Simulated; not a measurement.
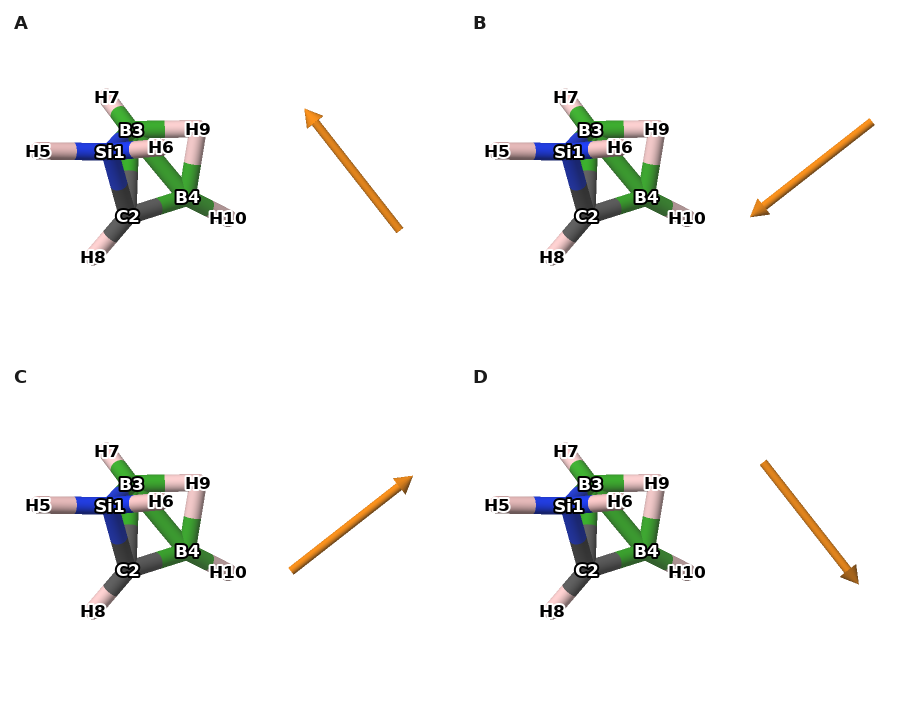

The same molecule four times, each with an arrow. The geometry was computed by an optimisation with PBE0-D4/def2-TZVP. No frequency run is at hand to confirm it as a minimum. Level of theory: RKS PBE0-D4/def2-TZVP.

Question: Which arrow points along the dipole moment, from the negative to the positive end?

Answer: D. The dipole moment is 0.54 D; it points from the side of H5, H7 to the side of H10 (the outermost atoms at the two ends).

Time and hardware: the PBE0-D4/def2-TZVP run behind this (10 atoms in its input) took 25 s of wall time on 2 threads of Intel Xeon Platinum 8223CL. The host was shared with other jobs. The program was a development build.
